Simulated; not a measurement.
# AlBrHNO: what the fields show

The calculation's input:

```
crystal:
  periodic: [false, false, false]
  atoms:
    - {symbol: Al, position_ang: [-0.748504, -0.249400, 0.580989]}
    - {symbol: Br, position_ang: [-1.687782, -0.339299, 2.578198]}
    - {symbol: "N", position_ang: [0.520067, -0.499821, -0.644885]}
    - {symbol: O, position_ang: [-0.815704, 0.280739, -1.031282]}
    - {symbol: H, position_ang: [0.473443, -1.350589, -1.213820]}
basis:
  gaussian: {orbitals: def2-TZVPD}
hamiltonian: {xc: {name: PBE0}}
output: {forces: true, orbitals: {seedname: orbitals}}
```

Run with:

```sh
dft run input.yaml --threads 1 --pin off --max-ram 2610MiB --events-out events.jsonl --progress --plain --runs-dir runs
```

Geometry: PBE0-D3(BJ)/def2-SVP.

Method: isolated molecule in a Gaussian basis; Kohn-Sham density functional theory, functional PBE0.

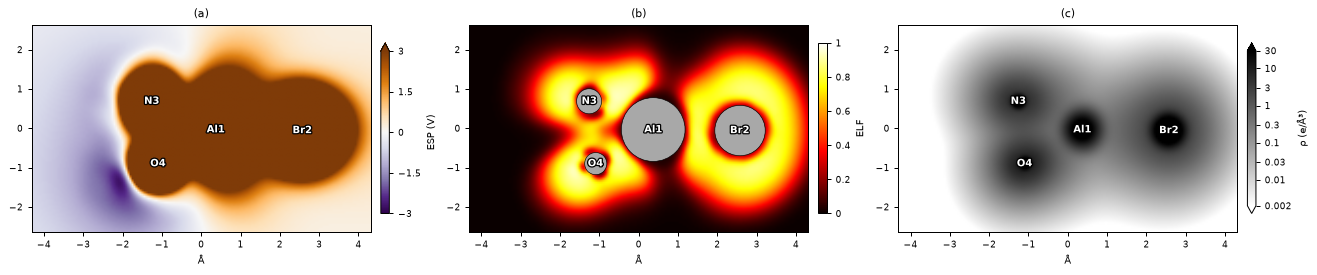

Figure 1. (a) molecular electrostatic potential; (b) ELF; (c) total electron density on the plane of atoms N3, Al1 and O4. Grey discs cover the atomic cores in the ELF map.

> What does the map show?

The plane passes through Al, Br, N and O nuclei. Al–O (1.70 Å): ρ at the midpoint is about 0.9 e/Å³; the ELF peaks at about 0.85 in the valence shell of O, 0.6 Å from its nucleus, and is about 0.40 at the midpoint. Al–N (1.78 Å): the density is about 0.81 e/Å³ at the midpoint; the ELF peaks at about 0.85 in the valence shell of N, 0.6 Å from its nucleus, and is about 0.50 at the midpoint. Al–Br (2.21 Å): ρ is about 0.71 e/Å³ halfway; the ELF peaks at about 0.85 in the valence shell of Br, 1.1 Å from its nucleus, and is about 0.85 at the midpoint. The ELF also peaks beside O4 and Br2, away from the bonds: lone-pair regions. In this plane, outside the dense part of the molecule, the potential is most negative (−2.7 V) near O4.

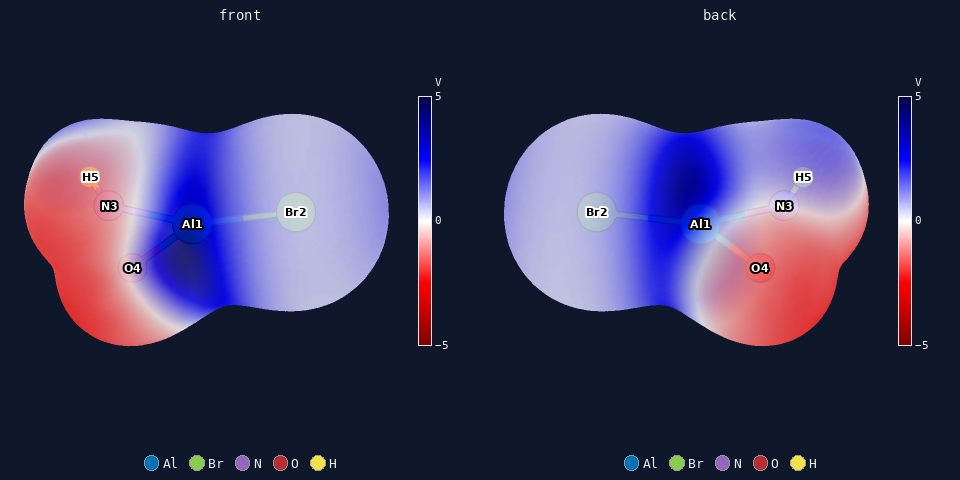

Figure 2. The electrostatic potential painted on the density surface at 0.002 e/bohr³, seen from the front and from behind; the colour scale runs from red (negative) to blue (positive).

> Which sites attract a positive test charge, and which a negative one?

A positive charge is drawn to the negative regions and a negative charge to the positive ones. The most negative region (about −2.0 V) lies over O4, the most positive (about +4.3 V) over Al1. Br2 shows a σ-hole: about +1.0 V at the tip opposite its bond, against about +0.4 V on its flanks. O4 is a likely acceptor of a hydrogen bond.

> How polar is the molecule by this calculation?

Its dipole moment is 3.36 D.

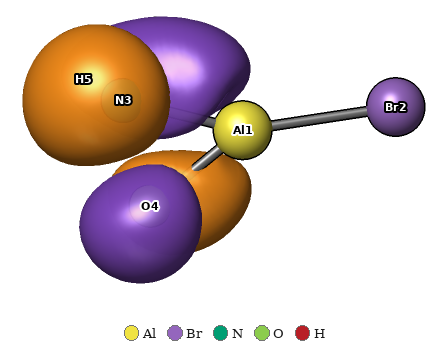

Figure 3. The HOMO at ±0.1 Å⁻³ᐟ² (orange and purple are the two phases), seen across its widest extent.

> Where does this orbital lie, and at what energy?

By Hirshfeld shares it lies mainly on N3 (about 50 %) and O4 (about 35 %); largely a combination of lone pairs on N3 and O4. Its energy is −6.64 eV.

Timing: the run behind this (5 atoms in its input) took 11 s of wall time on one thread of Intel Xeon Platinum 8488C (Sapphire Rapids). The host was shared with other jobs. The program was a development build.
